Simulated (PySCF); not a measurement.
## Run report: C$_{5}$H$_{12}$O, single-point calculation

- system: C$_{5}$H$_{12}$O (2-pentanol), SMILES CCCC(C)O
- method: M06-L/6-31G*, RKS (PySCF 2.14.0)

The geometry comes from this level: GFN2-xTB.

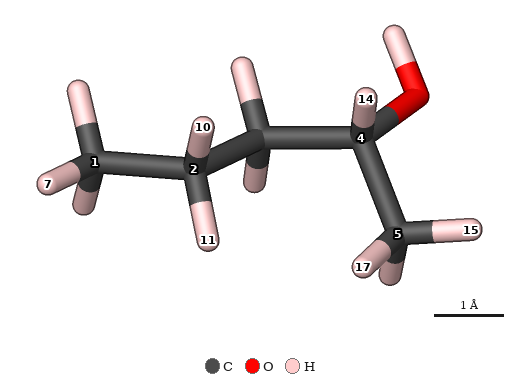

The input geometry (stick view, seen at a tilt; atoms are numbered from 1 in the order of the input).

**The input (run.py)**
```python
# 2-pentanol
from pyscf import gto, dft

mol = gto.M(
    atom='''
C     -1.014220     2.323360     0.026950
C     -0.644360     0.927450     0.514470
C      0.395820     0.277740    -0.393610
C      0.879150    -1.090140     0.106360
C     -0.203230    -2.160030     0.024320
O      1.965970    -1.554770    -0.674010
H     -1.751970     2.775410     0.685360
H     -0.137000     2.966370     0.002460
H     -1.431880     2.277390    -0.976320
H     -0.246720     0.990280     1.530420
H     -1.543480     0.310750     0.546460
H     -0.012120     0.159460    -1.399890
H      1.262000     0.944470    -0.465020
H      1.204390    -0.988430     1.157150
H      0.223110    -3.120410     0.300250
H     -0.575300    -2.229230    -0.994170
H     -1.023480    -1.929700     0.696640
H      2.653320    -0.879970    -0.687810
''',
    basis='6-31g*',
    verbose=3,
    max_memory=1860,
    spin=0,
)

mf = dft.RKS(mol, xc='m06-l')
mf.conv_tol = 1e-10
mf.grids.level = 5
mf.kernel()
if not mf.converged:
    mf = mf.newton().run(mf.mo_coeff, mf.mo_occ)

etot = mf.e_tot
print('E = %.10f Eh' % etot)
```

Launched with:
```bash
OMP_NUM_THREADS=1 python run.py
```

**The program's output**
```
converged SCF energy = -272.924657339474
E = -272.9246573395 Eh
```

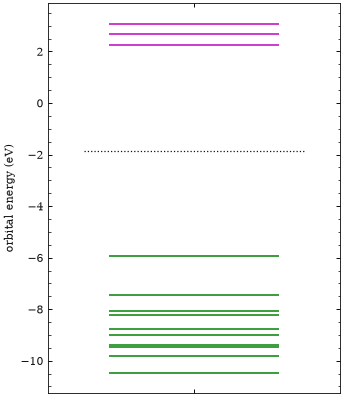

Orbital energies near the frontier; the dotted line parts filled from empty levels, and levels within 0.02 eV of each other stand side by side. Highest filled −5.96 eV, lowest empty 2.25 eV, 8.21 eV apart.

**Results in brief**

- outcome: converged
- total energy: −272.924657 hartree
- basis functions: 108
- HOMO: −5.96 eV
- LUMO: 2.25 eV
- dipole moment: 1.54 D
- hardware: 1 thread of Intel Xeon (Granite Rapids), 64 GiB of memory available, shared host
- wall time: 49 s
- peak memory: 0.64 GiB
